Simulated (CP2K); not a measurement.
# Trichlorosilane: bond lengths and angles

Trichlorosilane (SiHCl₃), its geometry optimised with PBE in CP2K. Hydrogen atoms carry no label.

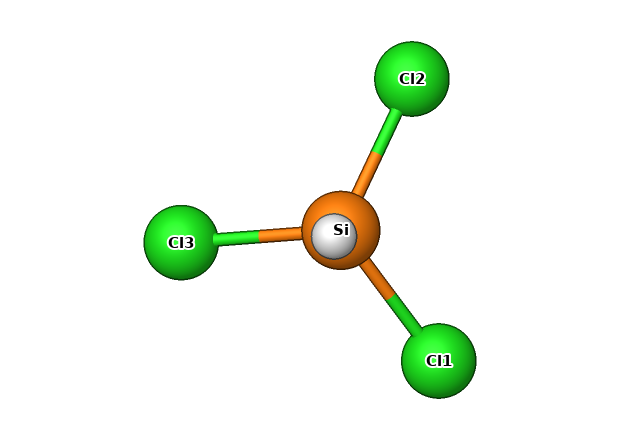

The atoms other than hydrogen don't lie in one plane. All three bonds without hydrogen measure 2.041 Å.

| bond | length (Å) |
| --- | --- |
| Cl1–Si | 2.041 |
| Si–Cl2 | 2.041 |
| Si–Cl3 | 2.041 |

| angle | degrees |
| --- | --- |
| Cl1–Si–Cl2 | 109.6 |
| Cl1–Si–Cl3 | 109.6 |
| Cl2–Si–Cl3 | 109.6 |

Run time: 67 s on 2 threads of Arm Neoverse N1, shared host (CP2K, relaxation, PBE, Cl3HSi, 5 atoms, basis TZV2P-MOLOPT).
